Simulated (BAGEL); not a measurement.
# B2NH3F (SMILES B[N]BF) at UHF/STO-3G (density fitting with qzvpp-jkfit)

What is the vertical ionisation energy of B2NH3F at UHF/STO-3G (density fitting with qzvpp-jkfit)? 

The calculation is run with BAGEL 1.2.2.

2 further runs of the same task are left out: 2 set aside as unsound or not needed.

### Step 1. The molecule

B2NH3F: 7 atoms, total charge 0, spin state doublet. As SMILES, `B[N]BF`. The coordinates come from a GFN2-xTB relaxation. This is one conformer, not always the lowest.

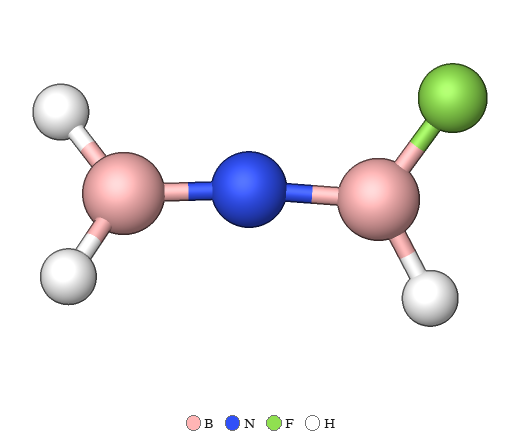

The structure, seen from a chosen angle (boron pink, nitrogen blue, fluorine green, hydrogen white).

### Step 2. A single-point energy at UHF/STO-3G (density fitting with qzvpp-jkfit)

hf.json reads:

```json
{ "bagel" : [

{
  "title" : "molecule",
  "basis" : "sto-3g",
  "df_basis" : "qzvpp-jkfit",
  "angstrom" : true,
  "geometry" : [
    { "atom" : "B", "xyz" : [      -0.833390,       1.052730,      -0.144290 ] },
    { "atom" : "N", "xyz" : [      -0.035920,       0.019970,       0.073430 ] },
    { "atom" : "B", "xyz" : [       0.844810,      -1.022290,       0.140430 ] },
    { "atom" : "F", "xyz" : [       0.537740,      -2.158210,       0.763150 ] },
    { "atom" : "H", "xyz" : [      -0.844980,       1.647720,      -1.161250 ] },
    { "atom" : "H", "xyz" : [      -1.582900,       1.424760,       0.686210 ] },
    { "atom" : "H", "xyz" : [       1.914640,      -0.964670,      -0.357690 ] }
  ]
},

{ "title" : "uhf", "nopen" : 1 },

{ "title" : "print", "file" : "orbitals.molden", "orbitals" : true }

]}
```

The run is started by

```bash
$ BAGEL_NUM_THREADS=1 BAGEL hf.json > hf.out
```

Standard output:

```text
* using 1 threads per process

  ===============================================================
  ===============================================================

  *** Geometry ***

  { "atom" : "B", "xyz" : [     -1.574879,      1.989371,     -0.272669 ] },
  { "atom" : "N", "xyz" : [     -0.067879,      0.037738,      0.138763 ] },
  { "atom" : "B", "xyz" : [      1.596460,     -1.931848,      0.265374 ] },
  { "atom" : "F", "xyz" : [      1.016181,     -4.078426,      1.442144 ] },
  { "atom" : "H", "xyz" : [     -1.596781,      3.113740,     -2.194444 ] },
  { "atom" : "H", "xyz" : [     -2.991247,      2.692406,      1.296749 ] },
  { "atom" : "H", "xyz" : [      3.618145,     -1.822962,     -0.675936 ] },

  Number of auxiliary basis functions:      358

  Since a DF basis is specified, we compute 2- and 3-index integrals:
    o Being stored without compression. Storage requirement is 0.002 GB

  Number of basis functions:       23
  Number of electrons      :       29

    * METHOD: MOLECULE                             0.07

  *** Open-shell HF ***

  === Nuclear Repulsion ===
    90.1674551030

      * DIIS with orbital gradients will be used.

  === UHF iteration (sto-3g) ===
      0       -202.23609028          0.04161315           0.01
      1       -202.32819536          0.01232358           0.01
      2       -202.33930348          0.00475704           0.01
      3       -202.34144235          0.00222358           0.01
      4       -202.34227928          0.00056863           0.01
      5       -202.34236401          0.00029142           0.01
      6       -202.34239814          0.00018559           0.01
      7       -202.34241252          0.00013481           0.01
      8       -202.34242146          0.00006691           0.01
      9       -202.34242359          0.00003556           0.01
     10       -202.34242456          0.00001302           0.01
     11       -202.34242468          0.00000407           0.01
     12       -202.34242470          0.00000155           0.01
     13       -202.34242470          0.00000079           0.01
     14       -202.34242470          0.00000057           0.01
     15       -202.34242470          0.00000019           0.01
     16       -202.34242470          0.00000007           0.01
     17       -202.34242470          0.00000005           0.01
     18       -202.34242470          0.00000004           0.01
     19       -202.34242470          0.00000002           0.01
     20       -202.34242470          0.00000001           0.01
     21       -202.34242470          0.00000000           0.01
    * SCF iteration converged.

    * S^2 (UHF) is 0.7661

    * Permanent dipole moment:
           (   -0.124088,     0.004372,     0.036441) a.u.

    * METHOD: UHF                                  0.29

    * METHOD: PRINT                                0.00

  ===============================================================
```

It took 0.52 s on 1 thread of Arm Neoverse V2, shared host; peak memory 0.081 GiB.

### Step 3. The singlet cation

calc.json reads:

```json
{ "bagel" : [

{
  "title" : "molecule",
  "basis" : "sto-3g",
  "df_basis" : "qzvpp-jkfit",
  "angstrom" : "true",
  "geometry" : [
    { "atom" : "B", "xyz" : [   -0.833390,    1.052730,   -0.144290 ] },
    { "atom" : "N", "xyz" : [   -0.035920,    0.019970,    0.073430 ] },
    { "atom" : "B", "xyz" : [    0.844810,   -1.022290,    0.140430 ] },
    { "atom" : "F", "xyz" : [    0.537740,   -2.158210,    0.763150 ] },
    { "atom" : "H", "xyz" : [   -0.844980,    1.647720,   -1.161250 ] },
    { "atom" : "H", "xyz" : [   -1.582900,    1.424760,    0.686210 ] },
    { "atom" : "H", "xyz" : [    1.914640,   -0.964670,   -0.357690 ] }
  ]
},
{ "title" : "hf", "charge" : 1 },
{ "title" : "print", "file" : "orbitals.molden", "orbitals" : "true" }

]}
```

The run is started by

```bash
$ BAGEL_NUM_THREADS=1 BAGEL calc.json > calc.out
```

Standard output:

```text
* using 1 threads per process

  ===============================================================
  ===============================================================

  *** Geometry ***

  { "atom" : "B", "xyz" : [     -1.574879,      1.989371,     -0.272669 ] },
  { "atom" : "N", "xyz" : [     -0.067879,      0.037738,      0.138763 ] },
  { "atom" : "B", "xyz" : [      1.596460,     -1.931848,      0.265374 ] },
  { "atom" : "F", "xyz" : [      1.016181,     -4.078426,      1.442144 ] },
  { "atom" : "H", "xyz" : [     -1.596781,      3.113740,     -2.194444 ] },
  { "atom" : "H", "xyz" : [     -2.991247,      2.692406,      1.296749 ] },
  { "atom" : "H", "xyz" : [      3.618145,     -1.822962,     -0.675936 ] },

  Number of auxiliary basis functions:      358

  Since a DF basis is specified, we compute 2- and 3-index integrals:
    o Being stored without compression. Storage requirement is 0.002 GB

  Number of basis functions:       23
  Number of electrons      :       29

    * METHOD: MOLECULE                             0.07

  *** RHF ***

  === Nuclear Repulsion ===
    90.1674551030

      * DIIS with orbital gradients will be used.

  === RHF iteration (sto-3g) ===
      0       -201.88636391          0.02432167           0.01
      1       -201.98737359          0.01134793           0.00
      2       -202.00397201          0.00340032           0.00
      3       -202.00665729          0.00136284           0.01
      4       -202.00712680          0.00052053           0.00
      5       -202.00723025          0.00013739           0.00
      6       -202.00723844          0.00009221           0.00
      7       -202.00724419          0.00006362           0.00
      8       -202.00724839          0.00003425           0.00
      9       -202.00724949          0.00002033           0.00
     10       -202.00724984          0.00000913           0.00
     11       -202.00724989          0.00000336           0.01
     12       -202.00724990          0.00000132           0.00
     13       -202.00724990          0.00000053           0.01
     14       -202.00724990          0.00000032           0.00
     15       -202.00724990          0.00000023           0.00
     16       -202.00724990          0.00000018           0.00
     17       -202.00724990          0.00000012           0.00
     18       -202.00724990          0.00000007           0.00
     19       -202.00724990          0.00000004           0.00
     20       -202.00724990          0.00000002           0.00
     21       -202.00724990          0.00000001           0.00
    * SCF iteration converged.

    * Permanent dipole moment:
           (    0.448279,    -1.516703,     0.481304) a.u.

    * METHOD: HF                                   0.15

    * METHOD: PRINT                                0.00

  ===============================================================
```

It took 0.38 s on 1 thread of Arm Neoverse V2, shared host; peak memory 0.081 GiB.

### Step 4. Summary of results

Level: UHF/STO-3G (density fitting with qzvpp-jkfit).

| quantity | value |
| --- | --- |
| doublet B2NH3F: total energy | -202.34242 Eh |
| doublet B2NH3F: dipole moment | 0.33 D |
| doublet B2NH3F: ⟨S²⟩ | 0.766 |
| singlet cation: total energy | -202.00725 Eh |
| singlet cation: HOMO energy | -19.03 eV |
| singlet cation: LUMO energy | -7.26 eV |
| singlet cation: HOMO–LUMO gap | 11.76 eV |
| vertical ionisation energy (to the singlet cation) | 9.121 eV |

**Reading.** Removing an electron at fixed nuclei costs 9.12 eV (210 kcal/mol). Only the singlet of the ionised species was computed; a triplet could lie lower. In a minimal basis such a difference can be off by several eV, whatever the method.
